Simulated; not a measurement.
```cif
data_structure
_symmetry_space_group_name_H-M 'P 1'
_symmetry_Int_Tables_number 1
_cell_length_a 9.1083
_cell_length_b 9.1083
_cell_length_c 9.1083
_cell_angle_alpha 90.000
_cell_angle_beta 90.000
_cell_angle_gamma 90.000
_cell_volume 755.63
loop_
_atom_site_label
_atom_site_type_symbol
_atom_site_fract_x
_atom_site_fract_y
_atom_site_fract_z
_atom_site_occupancy
Ca1 Ca 0.20844 0.50000 0.50000 1
Ca2 Ca 0.50000 0.20844 0.50000 1
Ca3 Ca 0.79156 0.50000 0.50000 1
Ca4 Ca 0.50000 0.79156 0.50000 1
Ca5 Ca 0.50000 0.50000 0.20844 1
Ca6 Ca 0.50000 0.50000 0.79156 1
Sc1 Sc 0.00000 0.00000 0.00000 1
```

Space group Pm-3m; a structure generated by program, which may or may not match a known phase; spin-polarised.

Level of theory: DFT PBE, scalar-relativistic, plane waves, PAW.

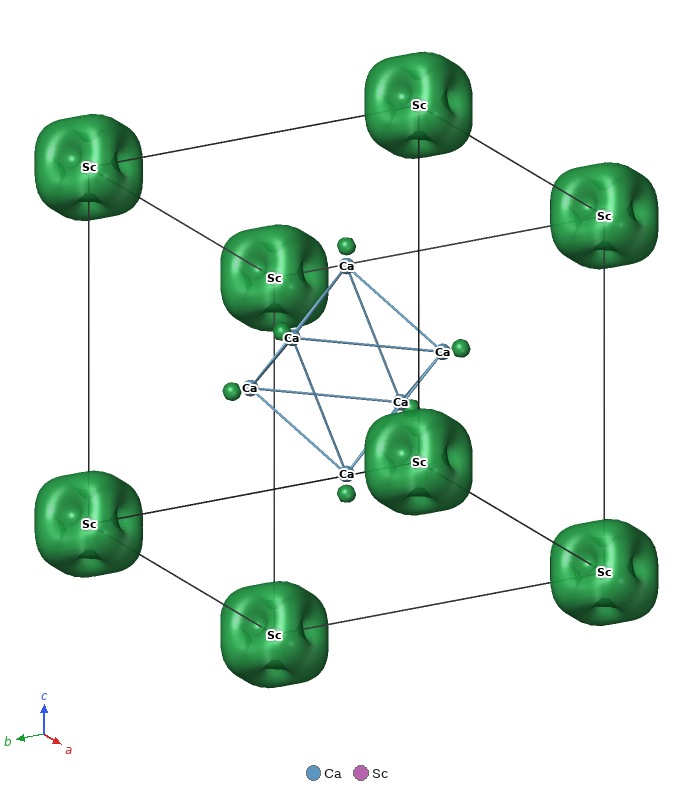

Ca₆Sc. Isosurface of the spin density at +0.03 e/Å³ (green), seen at an oblique angle. Sticks mark near contacts.

In a PAW calculation such maps are meaningful between the atoms, not at the nuclei.

Question: Describe the spin distribution.

Answer: The largest spin moments sit on Sc: +1.3 μB in one cell of 7 atoms, with smaller moments on other sites: Ca (up to +0.08 μB): parallel main moments, as they must be, since the calculation's own cell holds one magnetic site. The cell of the calculation (7 atoms) carries 2.5 μB of net spin moment.

Cost: the PBE cell relaxation behind this (7 atoms in its input) needed 12 min of wall time on one thread of Intel Xeon at 2.5 GHz (Skylake/Cascade Lake), with a peak memory of 1.3 GiB. The command was `dft run input.yaml --threads 1 --pin off --max-ram 2560MiB --backend cpu --events-out ev --progress --plain --runs-dir out`. The host was shared, and the program was a development build.
